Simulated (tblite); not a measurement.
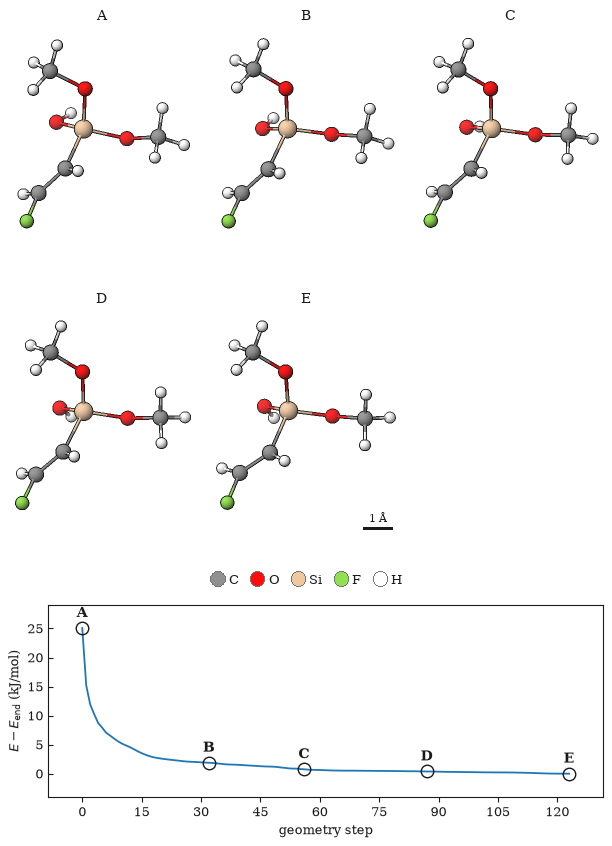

Frames of a relaxation of C$_{4}$H$_{9}$FO$_{3}$Si, marked on the history of the run. A ball-and-stick model, seen face on.

The calculation used tblite 0.8.0, GFN2-xTB geometry optimisation, gas phase. 

What happens along the run?

The largest move after the best rigid fit is that of an H atom, 0.77 Å. Largest moves by element: H 0.77 Å, O 0.23 Å, F 0.16 Å, C 0.15 Å, Si 0.07 Å. Some distances before and after: C–Si 1.827 → 1.891 Å, O–Si 1.665 → 1.620 Å, C–O 1.435 → 1.403 Å, O–Si 1.647 → 1.623 Å. Among the angles between lasting bonds that change: Si–O–C 118.7° → 128.5°, Si–O–H 112.2° → 119.2°, Si–C–H 115.1° → 119.0°. Among other motions, groups turn about O–Si by about 55°. After 123 geometry steps the energy has fallen by 25.1 kJ/mol. From step 0 to 32: an O atom moves most (0.24 Å), energy −23.2 kJ/mol. From step 32 to 56: an H atom moves most (0.31 Å), energy −1.13 kJ/mol. From step 56 to 87: an H atom moves most (0.24 Å), energy −0.38 kJ/mol. From step 87 to 123: an H atom moves most (0.30 Å), energy −0.37 kJ/mol.

Timing: the GFN2-xTB geometry optimisation behind this (18 atoms in its input) took 1.6 s (wall time) on one thread of Arm Neoverse N1, with a peak memory of 0.18 GiB. The host was shared with other jobs.
